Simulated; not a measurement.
## Geometry relaxation of TiH3OF3

- system: TiH3OF3
- method: RKS PBE0/def2-SVP

The input holds or restrains some coordinates. It belongs to a series of runs on one base structure; here: pulled along the bonds that form and break, towards end A.

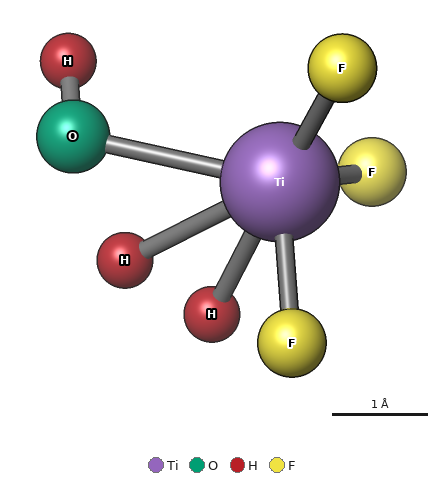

Figure 1. The structure as given in the input (ball-and-stick view, seen at a tilt). Sticks mark near contacts. Bond lengths as drawn: F–Ti 1.83 Å, H–O 1.01 Å, H–Ti 2.00 to 2.17 Å and O–Ti 2.27 Å.

Input file:
```yaml
crystal:
  periodic: [false, false, false]
  atoms:
    - { symbol: Ti, position_ang: [0.0, 0.0, 0.0] }
    - { symbol: O, position_ang: [0.0, 0.0, 2.27] }
    - { symbol: H, position_ang: [-0.9095, -0.2814, 2.6071] }
    - { symbol: F, position_ang: [1.7257, 0.0, -0.6094] }
    - { symbol: F, position_ang: [-0.8619, 1.4933, -0.6094] }
    - { symbol: F, position_ang: [-0.8619, -1.4933, -0.6094] }
    - { symbol: H, position_ang: [1.0439, -1.5851, 0.6306] }
    - { symbol: H, position_ang: [0.7967, -1.2098, 1.6134] }
basis:
  gaussian: { orbitals: def2-SVP }
hamiltonian:
  xc: pbe0
relax:
  f_tol: 0.15
  max_steps: 25
  restrain:
    - { distance: [0, 6], at: 2.9, k: 30.0 }
    - { distance: [7, 1], at: 2.21, k: 30.0 }
    - { distance: [0, 1], at: 1.92, k: 30.0 }
    - { distance: [7, 6], at: 0.66, k: 30.0 }
```

Command:
```bash
dft run input.yaml --threads 2 --pin off --max-ram 3072MiB --backend cpu --events-out ev --progress --plain --runs-dir out
```

The program's output:
```
The last accepted step is kept in [file] (removed where the run ends without a failure and the disk answers)
Engine: dft, x86_64-unknown-linux-gnu
Functional definition: PBE0
  parameter a = 0.25
  parameter kappa = 0.804
  parameter beta = 0.06672455060314922
  exchange = (1 - a)*pbe_x(kappa = kappa, mu = beta*pi^2/3) + a*exact_x
  correlation = pbe_c(beta = beta)
1123 factors; integrals over basis functions are off by at most 3.8e-4 eV
mean field evaluation 1: about -33323.9784 eV, gradient 8.4e1 eV
mean field evaluation 2: about -32767.9334 eV, gradient 4.5e2 eV
mean field evaluation 4: about -33319.0700 eV, gradient 1.0e2 eV
mean field evaluation 8: about -33338.5489 eV, gradient 1.3e0 eV
mean field evaluation 16: about -33338.5984 eV, gradient 7.4e-4 eV
mean field -33338.59837861 eV, -1225.1708927001 hartree, gradient 4.0e-5 eV, S^2 0.000000; 0 other end points of the search recorded, 0 dependent functions left out
the calculation of the forces begins
reference -33338.59845535 eV, -1225.1708955205 hartree; 30, 30 occupied and 72, 72 virtual orbitals, 1123 factors
relax step   1: F+E_penalty+E_count = -33338.59837861 eV  Δ(F+E_penalty+E_count) = +0.000e0 eV  max|allowed force component| = 3.020e0 eV/Å  E_restraint = 22.40047462 eV  max|allowed force component, restraints' pulls added| = 2.301e1 eV/Å  Δτ_max = 0.0000 Å  (32 SCF iters, accepted)
  distance Ti 0 - H 6 = 2.0000 Å
  distance H 7 - O 1 = 1.5904 Å
  distance Ti 0 - O 1 = 2.2700 Å
  distance H 7 - H 6 = 1.0807 Å
these checks for a lower state are left out or cut short: starts, cluster_reference, orbital_swaps, neighbouring_geometries, increment
1123 factors; integrals over basis functions are off by at most 5.9e-4 eV
mean field -33339.53760406 eV, -1225.2054085991 hartree, gradient 2.3e-5 eV, S^2 0.000000; 0 other end points of the search recorded, 0 dependent functions left out
[... from here on the field's lines of each further geometry are left out, up to the last ...]
relax step   2: F+E_penalty+E_count = -33339.53760406 eV  Δ(F+E_penalty+E_count) = -9.392e-1 eV  max|allowed force component| = 3.162e0 eV/Å  E_restraint = 10.01084018 eV  max|allowed force component, restraints' pulls added| = 1.343e1 eV/Å  Δτ_max = 0.1949 Å  (42 SCF iters, accepted)
relax step   3: F+E_penalty+E_count = -33340.22325469 eV  Δ(F+E_penalty+E_count) = -6.857e-1 eV  max|allowed force component| = 5.358e0 eV/Å  E_restraint = 2.38667774 eV  max|allowed force component, restraints' pulls added| = 8.570e0 eV/Å  Δτ_max = 0.1944 Å  (41 SCF iters, accepted)
relax step   4: F+E_penalty+E_count = -33341.08704227 eV  Δ(F+E_penalty+E_count) = -8.638e-1 eV  max|allowed force component| = 3.896e0 eV/Å  E_restraint = 0.33640935 eV  max|allowed force component, restraints' pulls added| = 3.521e0 eV/Å  Δτ_max = 0.1949 Å  (35 SCF iters, accepted)
relax step   5: F+E_penalty+E_count = -33341.52320690 eV  Δ(F+E_penalty+E_count) = -4.362e-1 eV  max|allowed force component| = 1.938e0 eV/Å  E_restraint = 0.11428896 eV  max|allowed force component, restraints' pulls added| = 1.200e0 eV/Å  Δτ_max = 0.2000 Å  (40 SCF iters, accepted)
relax step   6: F+E_penalty+E_count = -33341.62841971 eV  Δ(F+E_penalty+E_count) = -1.052e-1 eV  max|allowed force component| = 2.062e0 eV/Å  E_restraint = 0.12348171 eV  max|allowed force component, restraints' pulls added| = 1.666e-1 eV/Å  Δτ_max = 0.1095 Å  (34 SCF iters, accepted)
relax step   7: F+E_penalty+E_count = -33341.63458366 eV  Δ(F+E_penalty+E_count) = -6.164e-3 eV  max|allowed force component| = 1.947e0 eV/Å  E_restraint = 0.12377483 eV  max|allowed force component, restraints' pulls added| = 2.201e-1 eV/Å  Δτ_max = 0.0560 Å  (34 SCF iters, accepted)
relax step   8: F+E_penalty+E_count = -33341.63262975 eV  Δ(F+E_penalty+E_count) = +1.954e-3 eV  max|allowed force component| = 2.144e0 eV/Å  E_restraint = 0.11779404 eV  max|allowed force component, restraints' pulls added| = 3.003e-1 eV/Å  Δτ_max = 0.0732 Å  (34 SCF iters, accepted)
relax step   9: F+E_penalty+E_count = -33341.63278979 eV  Δ(F+E_penalty+E_count) = -1.600e-4 eV  max|allowed force component| = 2.172e0 eV/Å  E_restraint = 0.11780996 eV  max|allowed force component, restraints' pulls added| = 3.377e-1 eV/Å  Δτ_max = 0.0090 Å  (35 SCF iters, accepted)
relax step  10: F+E_penalty+E_count = -33341.59433478 eV  Δ(F+E_penalty+E_count) = +3.846e-2 eV  max|allowed force component| = 1.903e0 eV/Å  E_restraint = 0.12489033 eV  max|allowed force component, restraints' pulls added| = 1.773e0 eV/Å  Δτ_max = 0.1951 Å  (34 SCF iters, rejected (line search))
the calculation of the forces begins
reference -33341.63873677 eV, -1225.2826238019 hartree; 30, 30 occupied and 72, 72 virtual orbitals, 1123 factors
relax step  11: F+E_penalty+E_count = -33341.63865884 eV  Δ(F+E_penalty+E_count) = -5.869e-3 eV  max|allowed force component| = 1.955e0 eV/Å  E_restraint = 0.11714765 eV  max|allowed force component, restraints' pulls added| = 1.163e-1 eV/Å  Δτ_max = 0.0975 Å  (34 SCF iters, accepted)
  distance Ti 0 - H 6 = 2.9020 Å
  distance H 7 - O 1 = 2.2168 Å
  distance Ti 0 - O 1 = 1.8551 Å
  distance H 7 - H 6 = 0.7196 Å
1123 factors; integrals over basis functions are off by at most 1.0e-3 eV
mean field evaluation 96: about -33329.9718 eV, gradient 8.0e1 eV
```

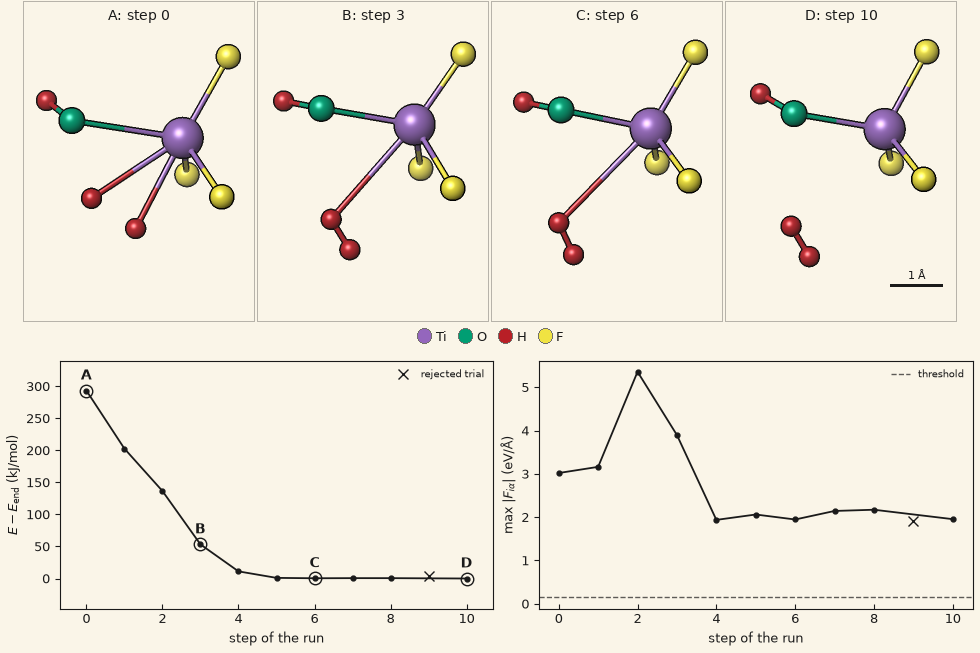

Figure 2. Frames of the restrained relaxation (ball-and-stick view, seen on its broad side) above the curves, on which the letters mark them (the first geometry is step 0 here and step 1 in the log).

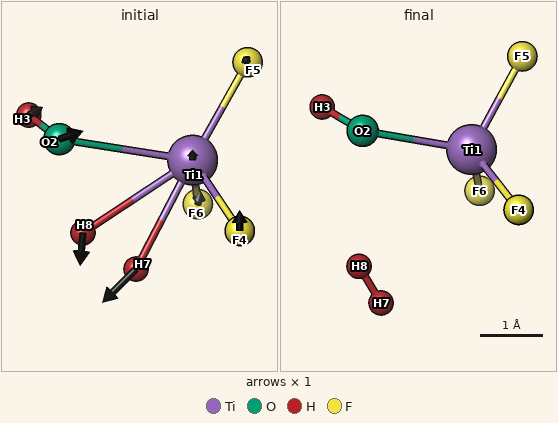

Figure 3. Before (left) and after (right) the restrained relaxation, at one scale (ball-and-stick view, seen on its broad side). The black arrows give the displacements, at true length. The largest move after the best rigid fit is that of H7, 0.78 Å. Largest moves by element: H 0.78 Å, O 0.43 Å, F 0.34 Å, Ti 0.17 Å. Among the contacts that change: Ti1–H7 2.000 → 2.902 Å, Ti1–H8 2.168 → 2.653 Å, Ti1–O2 2.270 → 1.855 Å, H7–H8 1.081 → 0.720 Å. New bonds form: H7–H8 (1.08 → 0.72 Å). Bonds break: Ti1–H7 (2.00 → 2.90 Å). Among the angles that change: Ti1–O2–H3 109.5° → 124.7°, F5–Ti1–F6 109.5° → 105.7°, F4–Ti1–F6 109.5° → 112.5°. Over 10 geometry steps the energy falls by 293.3 kJ/mol. The largest force component goes from 3 to 2 eV/Å. The line search rejected the trial step at point 9 (counted from 0) and went back. (Atoms are counted from 1 in the order of the input.)

```
mean field -33341.63865884 eV, -1225.2826209379 hartree, gradient 7.7e-6 eV, S^2 0.000000; 1 other end points of the search recorded, 0 dependent functions left out
the calculation of the forces begins
reference -33341.63873677 eV, -1225.2826238019 hartree; 30, 30 occupied and 72, 72 virtual orbitals, 1123 factors
Total energy: -33341.63873677 eV, -1225.2826238019 hartree
Atom 0 at    -0.096814     0.144913     0.033490 Å, force    -0.053015     0.041248     1.954565 eV/Å
Atom 1 at    -0.116667     0.149708     1.888486 Å, force    -0.205379     0.117118    -1.866376 eV/Å
Atom 2 at    -0.885955    -0.069971     2.431989 Å, force     0.098517     0.056035    -0.054750 eV/Å
Atom 3 at     1.523719     0.283305    -0.553612 Å, force    -0.001758    -0.002070    -0.012761 eV/Å
Atom 4 at    -0.997901     1.505936    -0.537394 Å, force     0.000236    -0.001408     0.003464 eV/Å
Atom 5 at    -0.910637    -1.249343    -0.591332 Å, force     0.018293     0.008170    -0.006796 eV/Å
Atom 6 at     1.339150    -2.154000     1.070113 Å, force     0.673214    -1.193340    -1.162576 eV/Å
Atom 7 at     1.078104    -1.686849     1.551161 Å, force    -0.530108     0.974248     1.145230 eV/Å
Dipole moment:    -0.232544    -0.117148     0.304688 e Å
```

Trajectory as extended XYZ (Å, eV, eV/Å), 11 frames, from step=1 to step=11:
```
8
Properties=species:S:1:pos:R:3:forces:R:3 step=1 energy=-33338.59838
Ti    0.0000    0.0000    0.0000    0.9158  -1.5291   0.8744
O     0.0000    0.0000    2.2700   -1.5628  -0.4010  -2.4393
H    -0.9095   -0.2814    2.6071    1.5922   0.4930  -0.6574
F     1.7257    0.0000   -0.6094   -2.7593   0.7746   0.4106
F    -0.8619    1.4933   -0.6094    1.2359  -2.1856   0.9105
F    -0.8619   -1.4933   -0.6094    0.9180   2.7606   0.6786
H     1.0439   -1.5851    0.6306   -0.4442   0.5753   3.0203
H     0.7967   -1.2098    1.6134    0.1043  -0.4878  -2.7976
8
Properties=species:S:1:pos:R:3:forces:R:3 step=2 energy=-33339.53760
Ti   -0.0607    0.0914    0.0284    1.9260  -3.0281   1.6112
O    -0.0573    0.0768    2.2125   -1.5010   0.1632  -3.0886
H    -0.9036   -0.2789    2.6038    1.0824   0.5472  -0.6339
F     1.6882    0.0092   -0.6007   -3.1624   0.7942   0.8200
F    -0.8657    1.4991   -0.6116    0.4477  -0.8970   0.3827
F    -0.8511   -1.4591   -0.5995    0.9128   3.0275   0.9234
H     1.1220   -1.7043    0.7636   -0.4858   0.6757   2.0004
H     0.8613   -1.3106    1.4965    0.7803  -1.2826  -2.0153
8
Properties=species:S:1:pos:R:3:forces:R:3 step=3 energy=-33340.22325
Ti   -0.1248    0.1848    0.0686    3.3279  -5.3582   2.3490
O    -0.1372    0.1707    2.1064   -1.3615  -0.0468  -3.0909
H    -0.8921   -0.2674    2.5904    1.0635   0.6522  -0.8108
F     1.6257    0.0253   -0.5792   -3.1103   0.8812   1.0529
F    -0.8730    1.5077   -0.6161   -0.8811   1.4065  -0.6561
F    -0.8366   -1.4010   -0.5790    0.6882   2.9649   1.0366
H     1.2063   -1.8333    0.8671    0.6748  -1.0693  -1.3107
H     0.9648   -1.4630    1.4346   -0.4015   0.5694   1.4300
8
Properties=species:S:1:pos:R:3:forces:R:3 step=4 energy=-33341.08704
Ti   -0.1452    0.2072    0.0866    2.5242  -3.8965   1.6863
O    -0.1875    0.2109    1.9934   -1.1965  -0.3134  -1.9590
H    -0.8677   -0.2526    2.5566    1.0367   0.7112  -0.9040
F     1.5494    0.0625   -0.5498   -2.0824   0.6958   0.8214
F    -0.8935    1.5360   -0.6203   -0.7761   1.2302  -0.5394
F    -0.8382   -1.3249   -0.5535    0.2906   1.9344   0.7269
H     1.3028   -1.9803    0.9511    0.8001  -1.2623  -1.2563
H     1.0130   -1.5351    1.4287   -0.5965   0.9007   1.4241
8
Properties=species:S:1:pos:R:3:forces:R:3 step=5 energy=-33341.52321
Ti   -0.1212    0.1607    0.0182    0.9134  -0.8425   1.9378
O    -0.1509    0.2197    1.8868   -0.7133  -0.3857  -1.7177
H    -0.8097   -0.2530    2.4429    0.5878   0.4718  -0.4999
F     1.5232    0.1781   -0.6111   -0.8565   0.1265   0.3613
F    -0.9375    1.5677   -0.5216   -0.2435   0.2800  -0.2757
F    -0.9145   -1.2747   -0.5872    0.0987   0.6229   0.2098
H     1.3945   -2.0023    1.1056    1.1618  -0.9845  -1.1821
H     0.9490   -1.6724    1.5594   -0.9484   0.7114   1.1665
8
Properties=species:S:1:pos:R:3:forces:R:3 step=6 energy=-33341.62842
Ti   -0.1242    0.1688    0.0137   -0.0138  -0.0539   2.0105
O    -0.1828    0.1975    1.8638    0.0919   0.2558  -2.0620
H    -0.7687   -0.2621    2.4707   -0.1367  -0.0586   0.0650
F     1.5137    0.2165   -0.5525   -0.1132   0.0552   0.0218
F    -0.9477    1.5643   -0.5957    0.0072  -0.0645  -0.0145
F    -0.9331   -1.2415   -0.5816   -0.0064   0.1178  -0.0207
H     1.3329   -2.0929    1.1053    0.7472  -1.2314  -1.1232
H     1.0428   -1.6271    1.5691   -0.5761   0.9795   1.1230
8
Properties=species:S:1:pos:R:3:forces:R:3 step=7 energy=-33341.63458
Ti   -0.1118    0.1506    0.0311   -0.0867   0.2028   1.8260
O    -0.1642    0.2045    1.8811    0.0318   0.0968  -1.9469
H    -0.8077   -0.2258    2.4534   -0.0713  -0.0091   0.0534
F     1.5136    0.2382   -0.5576   -0.0260   0.0165   0.0302
F    -0.9510    1.5389   -0.5751    0.0208  -0.0918   0.0129
F    -0.9299   -1.2427   -0.5867   -0.0173   0.0177   0.0081
H     1.3202   -2.1295    1.1101    0.6507  -1.3155  -1.0536
H     1.0639   -1.6105    1.5366   -0.5019   1.0826   1.0700
8
Properties=species:S:1:pos:R:3:forces:R:3 step=8 energy=-33341.63263
Ti   -0.1066    0.1504    0.0345    0.0015   0.1404   1.8618
O    -0.1346    0.1850    1.8879    0.1940   0.2351  -2.1440
H    -0.8429   -0.1673    2.4270   -0.3003  -0.1156   0.2635
F     1.5153    0.2593   -0.5566   -0.0139   0.0090   0.0101
F    -0.9721    1.5255   -0.5598   -0.0060  -0.0343   0.0086
F    -0.9224   -1.2444   -0.5825   -0.0217  -0.0056   0.0007
H     1.3238   -2.1413    1.0945    0.6567  -1.2920  -1.1286
H     1.0726   -1.6435    1.5479   -0.5102   1.0630   1.1280
8
Properties=species:S:1:pos:R:3:forces:R:3 step=9 energy=-33341.63279
Ti   -0.1062    0.1496    0.0349    0.0025   0.1380   1.8674
O    -0.1339    0.1815    1.8884    0.2315   0.2518  -2.1724
H    -0.8467   -0.1592    2.4273   -0.3377  -0.1286   0.2898
F     1.5155    0.2611   -0.5561   -0.0129   0.0078   0.0096
F    -0.9735    1.5243   -0.5575   -0.0071  -0.0328   0.0082
F    -0.9214   -1.2447   -0.5838   -0.0222  -0.0081  -0.0009
H     1.3253   -2.1425    1.0923    0.6582  -1.2871  -1.1327
H     1.0738   -1.6465    1.5474   -0.5124   1.0589   1.1311
8
Properties=species:S:1:pos:R:3:forces:R:3 step=10 energy=-33341.59434 accepted=F
Ti   -0.0899    0.1434    0.0447    0.0895   0.0577   1.8884
O    -0.0712    0.1299    1.9052   -1.9025  -0.0647  -1.0619
H    -0.9504   -0.0007    2.3804    1.6715   0.2685  -0.7906
F     1.5218    0.3036   -0.5564    0.0195  -0.0201  -0.0323
F    -1.0179    1.4909   -0.5150   -0.0124   0.0265   0.0449
F    -0.9072   -1.2493   -0.5763   -0.0020  -0.0610  -0.0161
H     1.3512   -2.1710    1.0473    0.5130  -0.8866  -0.9354
H     1.0967   -1.7232    1.5630   -0.3767   0.6799   0.9031
8
Properties=species:S:1:pos:R:3:forces:R:3 step=11 energy=-33341.63866
Ti   -0.0968    0.1449    0.0335   -0.0530   0.0412   1.9546
O    -0.1167    0.1497    1.8885   -0.2054   0.1171  -1.8664
H    -0.8860   -0.0700    2.4320    0.0985   0.0560  -0.0548
F     1.5237    0.2833   -0.5536   -0.0018  -0.0021  -0.0128
F    -0.9979    1.5059   -0.5374    0.0002  -0.0014   0.0035
F    -0.9106   -1.2493   -0.5913    0.0183   0.0082  -0.0068
H     1.3392   -2.1540    1.0701    0.6732  -1.1933  -1.1626
H     1.0781   -1.6868    1.5512   -0.5301   0.9742   1.1452
```

Key numbers:

```tsv
quantity	value
outcome	converged under the restraints of the input
total energy	−33341.6387 eV
mean-field energy	−33341.6387 eV
largest force (length of the vector) at the end, held atoms and coordinates included	1.956 eV/Å
hardware	2 threads of Intel Xeon (Granite Rapids), 32 GiB of memory available, shared host
wall time	22 s (CPU time 42 s)
peak memory	0.25 GiB
```
